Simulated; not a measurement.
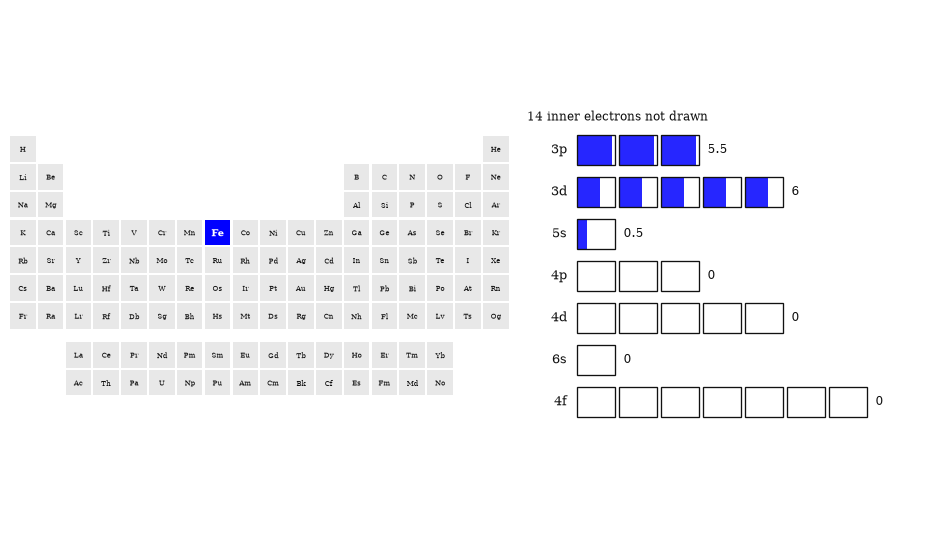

Fig. 1: Left, the place of iron in the periodic table; right, the outer shells as the input fills them: a box for each of the 2l + 1 orbitals, shaded by the share of the shell that is filled, with the electron count at the right.

## Atomic calculation for Fe

Atomic iron (Fe) in the configuration [Ne] 3s2 3p5.5 3d6 4s2 5s0.5 (3p: 3 up, 2.5 down, 3d: 5 up, 1 down, 5s: 0.5 up, 0 down). Computed at this level: scalar-relativistic Kohn-Sham, RPBE, spin-polarised, spherical densities, finite nucleus (the in-house radial solver).

### Results in brief

| quantity | value |
| --- | --- |
| outcome | converged |
| total energy | −1271.6907 hartree |
| kinetic energy | 1286.9331 hartree |
| electron–nucleus energy | −3035.7789 hartree |
| Hartree energy | 532.845678 hartree |
| exchange–correlation energy | −55.690630 hartree |
| radius at density 0.001 e/bohr³ | 4.28 bohr |
| SCF iterations | 47 |
| hardware | 1 CPU thread, shared host |

### The input
```
Z 26
configuration [Ne] 3s2 3p5.5 3d6 4s2 5s0.5 4p0 4d0 6s0 4f0
relativity scalar-relativistic
functional rpbe,pbe
spin polarised
nucleus finite rms 3.7377 fm
c 137.035999084
```

Energies in input and log are in hartree, lengths in bohr (the nuclear radius in fm).

The run was one of a batch that the task file lists, launched with:
```bash
python <driver script> task.json out
```

### Log
```
1s      1   1.0000        -257.51098344
2s      1   1.0000         -30.39074901
2p      1   3.0000         -25.92281848
3s      1   1.0000          -3.74859285
3p      1   3.0000          -2.49243270
3d      1   5.0000          -0.53292635
4s      1   1.0000          -0.29892619
5s      1   0.5000          -0.04296654
4p      1   0.0000          -0.11732718
4d      1   0.0000          -0.01176716
6s      1   0.0000          -0.00558387
4f      1   0.0000           0.00025059
1s      2   1.0000        -257.50275798
2s      2   1.0000         -30.31238095
2p      2   3.0000         -25.85875198
3s      2   1.0000          -3.55221687
3p      2   2.5000          -2.30029403
3d      2   1.0000          -0.36251354
4s      2   1.0000          -0.26634083
5s      2   0.0000          -0.02507421
4p      2   0.0000          -0.10417325
4d      2   0.0000           0.00018454
6s      2   0.0000           0.00005901
4f      2   0.0000           0.00027128
Etot -1271.6907290212725
Ekin 1286.9331330538766
Encl -3035.7789094028685
Eh 532.8456775802838
Exc -55.690630252564404
err 3.9144322687354465e-09
it 47
```

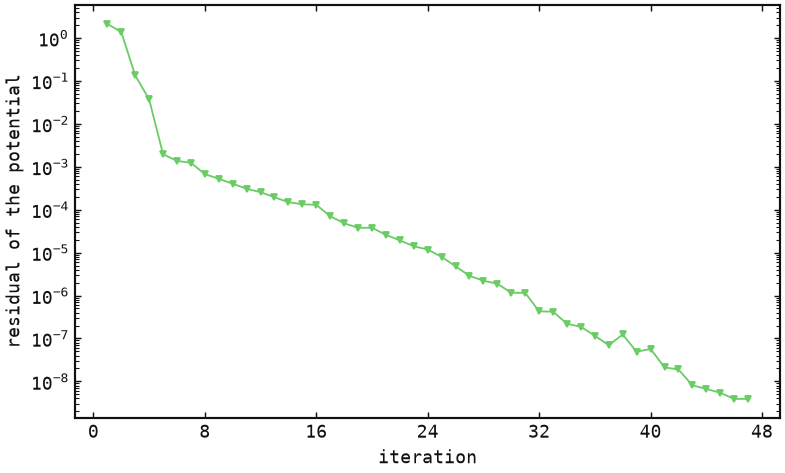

Fig. 2: Convergence: residual of the potential against the iteration. The residual falls almost steadily, with no more than small rises or pauses. It goes from 2.1 to 3.9×10⁻⁹ in 47 steps.

### Orbitals

```tsv
orbital	occupation	energy (eV)	⟨r⟩ (bohr)	outer maximum (bohr)
1s up	1	−7007.2	0.05844	0.0383
1s down	1	−7007.0	0.05844	0.0383
2s up	1	−826.974	0.2670	0.222
2s down	1	−824.842	0.2665	0.222
2p up	3	−705.396	0.2356	0.180
2p down	3	−703.652	0.2351	0.180
3s up	1	−102.004	0.8059	0.699
3s down	1	−96.661	0.8100	0.701
3p up	3	−67.823	0.8492	0.711
3p down	2.5	−62.594	0.8568	0.713
3d up	5	−14.502	1.045	0.701
3d down	1	−9.864	1.130	0.713
4s up	1	−8.134	2.701	2.25
4s down	1	−7.248	2.856	2.38
5s up	0.5	−1.169	9.309	8.38
```

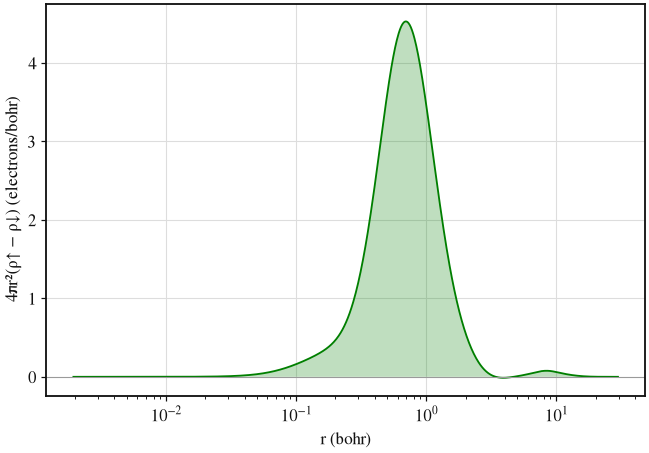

Fig. 3: The radial spin density. The curve integrates to 5 unpaired electrons, held by 3p (+0.5), 3d (+4) and 5s (+0.5). Its largest value, 4.53 electrons/bohr, lies near r = 0.70 bohr. Regions of the opposite sign hold 0.010 electrons in all, from the polarisation of filled shells.

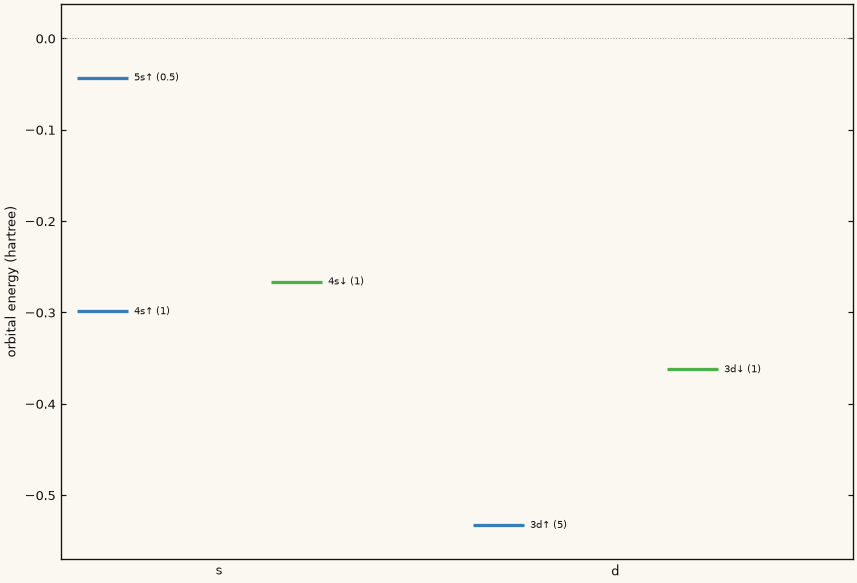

Fig. 4: The outer levels are drawn by angular momentum (occupations in brackets, up spins at the left of each column and down spins at the right). The highest occupied level is 5s up at −0.0430 hartree. From the top down the occupied levels run 5s up (−0.0430 hartree), 4s down (−0.266 hartree), 4s up (−0.299 hartree), 3d down (−0.363 hartree), 3d up (−0.533 hartree). The largest exchange splitting (down less up) among the shells drawn in both spins is that of 3d, 0.170 hartree. The open 3p and 3d shells lie under a filled one.

Timing: the run behind this took 0.42 s on one thread (processor not recorded).
